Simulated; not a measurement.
# Calculations on Si₂H₇F

## 1. Relaxation

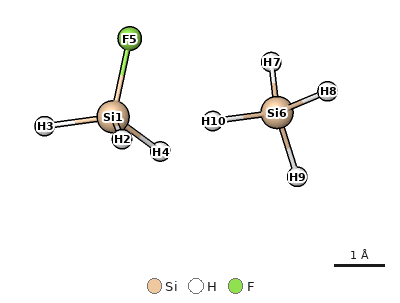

This is the input geometry for a relaxation of Si2H7F. Style: ball-and-stick. Shown at a tilt.

The run was meant to prepare an end point of a later path (reaction) calculation, from a guessed geometry; whether the relaxed structure still is that end point isn't judged here.

Method: RHF/def2-SVP.

Input file:
```yaml
crystal:
  periodic: [false, false, false]
  atoms:
    - { symbol: Si, position_ang: [0.37542, -0.017069, -0.133806] }
    - { symbol: H, position_ang: [0.456801, 0.107374, 1.320627] }
    - { symbol: H, position_ang: [1.686301, 0.1318, -0.791165] }
    - { symbol: H, position_ang: [-0.576662, 0.972617, -0.664131] }
    - { symbol: F, position_ang: [-0.18811, -1.488639, -0.472691] }
    - { symbol: Si, position_ang: [-2.740466, 0.032247, 1.316254] }
    - { symbol: H, position_ang: [-2.922597, -0.70417, 0.048821] }
    - { symbol: H, position_ang: [-3.660908, -0.505902, 2.344506] }
    - { symbol: H, position_ang: [-3.033207, 1.469067, 1.097973] }
    - { symbol: H, position_ang: [-1.354673, -0.103325, 1.777711] }
basis:
  gaussian: { orbitals: def2-SVP }
hamiltonian:
  xc: hf
relax:
  f_tol: 0.03
  max_steps: 50
output:
  orbitals: {}
```

Launched with:
```bash
dft run input.yaml --threads 1 --pin off --max-ram 2048MiB --backend cpu --events-out ev --progress --plain --runs-dir out
```

Where does the relaxation end?

H4 moves most after the best rigid fit: 1.58 Å. Largest moves by element: H 1.58 Å, F 1.20 Å, Si 0.62 Å. Some distances before and after: Si1–Si6 3.437 → 4.559 Å, Si6–H10 1.467 → 1.481 Å, Si1–H2 1.462 → 1.473 Å. The energy falls by 9.65 kcal/mol in 27 accepted moves (28 points after the start). Largest force component: 0.66 eV/Å at the start, 0.022 eV/Å at the end. The line search rejected the trial step at point 17 of the run, counted from 0. The forces were under the threshold at step 6 (counted from 0), but the run went on from there. The run took 35 s on 1 thread of Arm Neoverse V1, on a shared host, peak memory 0.14 GiB.

The structure at the end:

```xyz
10

Si    0.8972    0.2427   -0.3444
H     1.4012   -0.0933    0.9986
H     1.7383   -0.3680   -1.3880
H     0.8167    1.7030   -0.5248
F    -0.5948   -0.3610   -0.4859
Si   -3.2381   -0.2482    1.5098
H    -3.2928   -1.5240    0.7637
H    -4.3904   -0.1807    2.4417
H    -3.3093    0.8974    0.5754
H    -1.9860   -0.1739    2.2981
```

The end point in the same view:

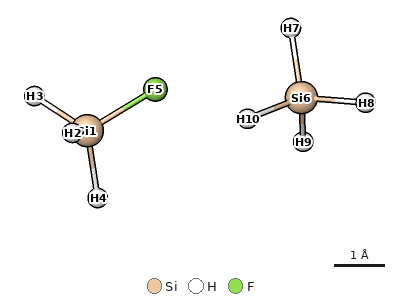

Limits of the set-up: Hartree-Fock leaves out electron correlation.

## 2. Relaxation

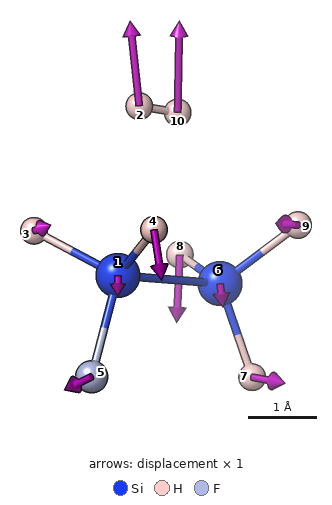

This is a relaxation of Si2H7F. The starting structure is drawn; purple arrows show the displacements, at their true length. The two geometries are superimposed by the best rigid fit.

A ball-and-stick model, seen from a free direction.

The run was meant to prepare an end point of a later path (reaction) calculation, from a guessed geometry; whether the relaxed structure still is that end point isn't judged here.

Level of theory: RHF/def2-SVP.

The input:
```yaml
crystal:
  periodic: [false, false, false]
  atoms:
    - { symbol: Si, position_ang: [-0.459447, -0.21772, -0.342791] }
    - { symbol: H, position_ang: [0.127885, 0.87055, 2.021092] }
    - { symbol: H, position_ang: [0.632224, -0.899204, 0.380502] }
    - { symbol: H, position_ang: [-0.025477, 1.153148, -0.684765] }
    - { symbol: F, position_ang: [-0.673507, -1.019395, -1.73671] }
    - { symbol: Si, position_ang: [-2.420393, -0.235218, 0.795623] }
    - { symbol: H, position_ang: [-3.503896, -0.740573, -0.083809] }
    - { symbol: H, position_ang: [-2.325011, -1.110489, 1.990136] }
    - { symbol: H, position_ang: [-2.775735, 1.131545, 1.246173] }
    - { symbol: H, position_ang: [-0.534741, 0.961355, 2.258648] }
basis:
  gaussian: { orbitals: def2-SVP }
hamiltonian:
  xc: hf
relax:
  f_tol: 0.03
  max_steps: 50
```

Launched with:
```bash
dft run input.yaml --threads 1 --pin off --max-ram 2048MiB --backend cpu --events-out ev --progress --plain --runs-dir out
```

Q: Which element moves most?

A: Hydrogen: up to 1.39 Å, against 0.56 Å for fluorine.

Q: What happened in the run?

A: H10 moves most after the best rigid fit: 1.39 Å. By element the largest moves are H 1.39 Å, F 0.56 Å, Si 0.38 Å. Some distances before and after: Si1–Si6 2.268 → 2.364 Å, H2–H10 0.710 → 0.747 Å. Among other motions, groups turn about Si1–Si6 by about 50°. After 14 accepted moves (15 points after the start) the energy has fallen by 0.273 eV. Largest force component: 1.5 eV/Å at the start, 0.028 eV/Å at the end. The line search rejected the trial step at point 5 of the run, counted from 0. The forces were under the threshold at step 12 (counted from 0), but the run went on from there. Cost: 20 s on 1 thread of Arm Neoverse V1 (shared host), peak memory 0.14 GiB.

Limits of the set-up: the start holds two separate molecules, 2.5 Å apart at their closest, whose relative position is a soft coordinate and is computed without a dispersion correction; Hartree-Fock leaves out electron correlation.

## 3. Path

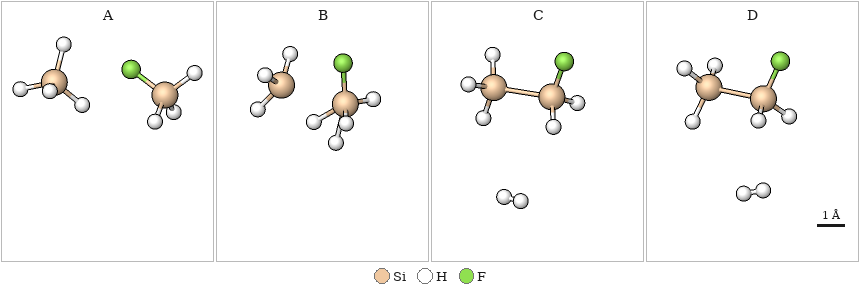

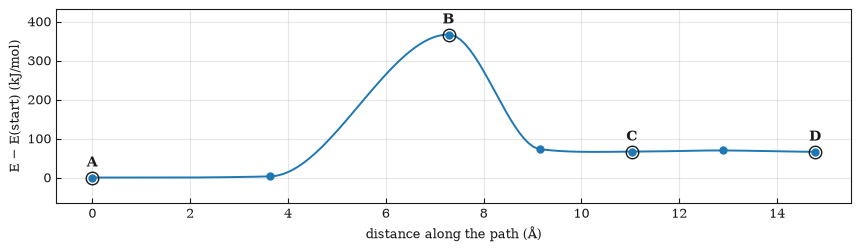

A search for the minimum-energy path of Si2H7F, made up at the start of SiH₃F and SiH₄ by the nudged elastic band. Images are numbered from 0 (start) to 6 (end). Frames A to D are images 0, 2, 4, 6. The picture is a ball-and-stick view, seen at a tilt.

Level of theory: RHF/def2-SVP. Set-up: 5 movable images; climbing image; force threshold 0.05 eV/Å; iteration limit 60; starting path through a guess of the saddle point.

Question: Read off the barrier and say what moves.

Answer: The path has more than one stage, and so few images may leave a stage unresolved. Breaking: 2 H–Si (1.47–1.48 → 4.24–4.41 Å). Forming: H–H (3.63 → 0.75 Å), Si–Si (4.56 → 2.36 Å). The highest point, image 2, lies 366.8 kJ/mol above the start and 300.6 kJ/mol above the end; the end is at +66.2 kJ/mol relative to the start. The band converged in 45 iterations. The largest component of the band force went from 6.8 to 0.045 eV/Å. The climbing image converged on the top of the path. Its vibrational analysis gives one imaginary mode (1701i cm⁻¹), as a transition state must have.

Limits of the set-up: the start holds two separate molecules, 3.1 Å apart at their closest, whose relative position is a soft coordinate and is computed without a dispersion correction; Hartree-Fock leaves out electron correlation.
